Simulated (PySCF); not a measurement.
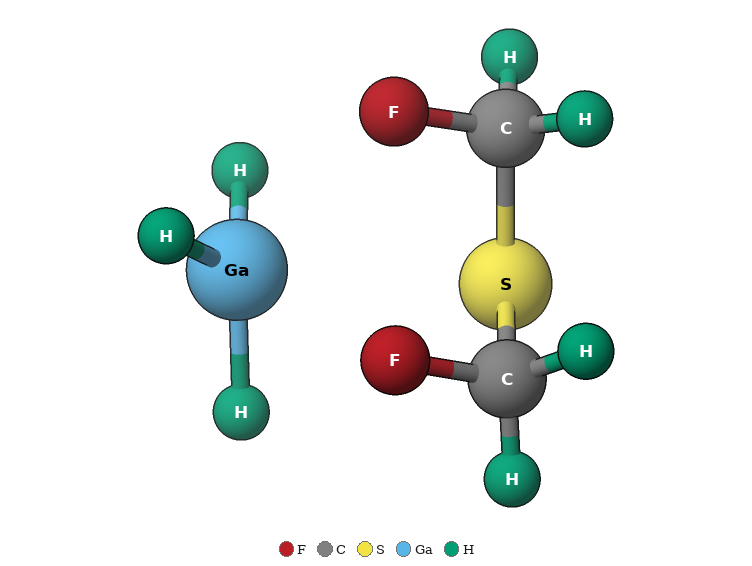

The geometry was computed by an optimisation with GFN2-xTB. No frequency run is at hand to confirm it as a minimum. Properties computed with CAM-B3LYP/def2-SVPD, gas phase (PySCF 2.14.0). Excitations: vertical, linear response.

Predict the main results.

The species is C2H7F2GaS.
- dipole moment: 5.61 D
- HOMO energy (Kohn–Sham orbital): −8.62 eV
- LUMO energy (Kohn–Sham orbital): 0.55 eV
- HOMO–LUMO gap: 9.17 eV
- mean static polarisability: 80.9 bohr³
- lowest vertical singlet excitation: 5.94 eV
- its oscillator strength: 0.026
- brightest of the 8 lowest singlets: 7.13 eV
- its oscillator strength: 0.09

The geometry is semi-empirical. Around Ga such bond lengths and angles can be off by a tenth of an ångström or more and by several degrees, and values that hang on the shape move with them.

Time and hardware: the TDDFT CAM-B3LYP/def2-SVPD run behind this (13 atoms in its input) needed 81 s (wall time) on one thread of Arm Neoverse N1, with a peak memory of 0.94 GiB. The host was shared with other jobs, which can slow a run.
